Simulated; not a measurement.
```xyz
5
charge 0, multiplicity 1
O    -2.2589   -0.3894   -0.5279
Mg   -0.5589   -0.0968   -0.1310
Mg    2.1676    0.3738    0.5067
H    -3.1684   -0.5465   -0.7406
H     3.8187    0.6588    0.8928
```

Work out the structure from the coordinates.

Formula H₂Mg₂O. SMILES: `[OH][Mg][MgH]`. This geometry has C∞v symmetry. All atoms lie on one line. Coordination: 1 O linear; 2 Mg linear.

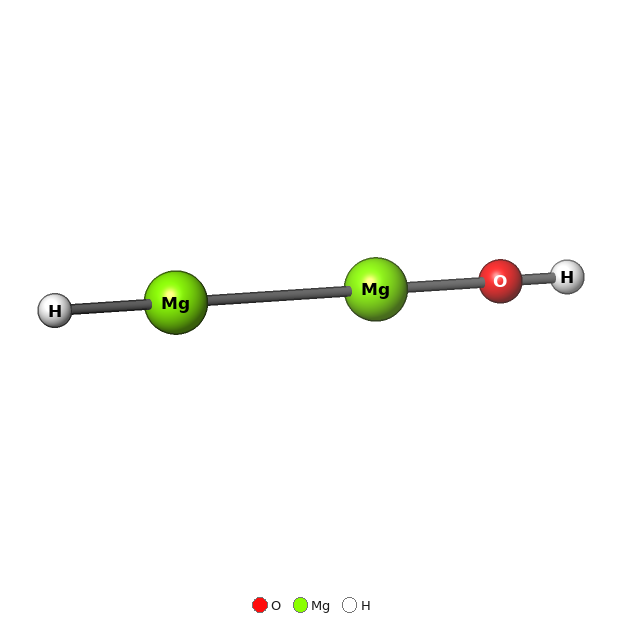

Simulated data, not a measurement (program: the program).

Timing: the PBE-D4/def2-TZVPP run behind this (5 atoms in its input) took 0.75 s of wall time on 2 threads of Arm Neoverse V2. The host was shared with other jobs. The program was a development build.
